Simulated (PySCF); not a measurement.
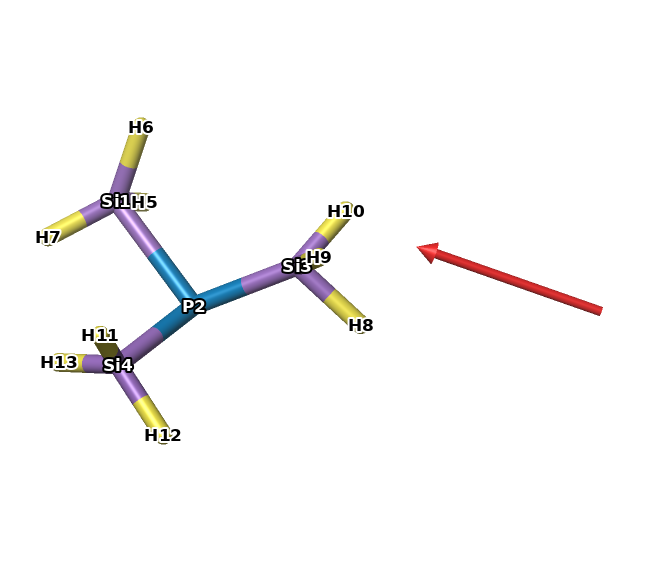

The arrow beside the molecule shows the direction of the dipole moment, from the negative to the positive end (its length means nothing). Geometry: a frame of a GFN2-xTB molecular-dynamics simulation, not a minimum. Level of theory: PBE0/pcSseg-1, gas phase (PySCF 2.14.0).

Question: How large is the dipole moment?

Answer: 3.56 D; it points from the side of H8 to the side of H7 (the outermost atoms at the two ends).

Run time: the PBE0/pcSseg-1 NMR shielding run behind this (13 atoms in its input) took 31 s on one thread (processor not recorded).
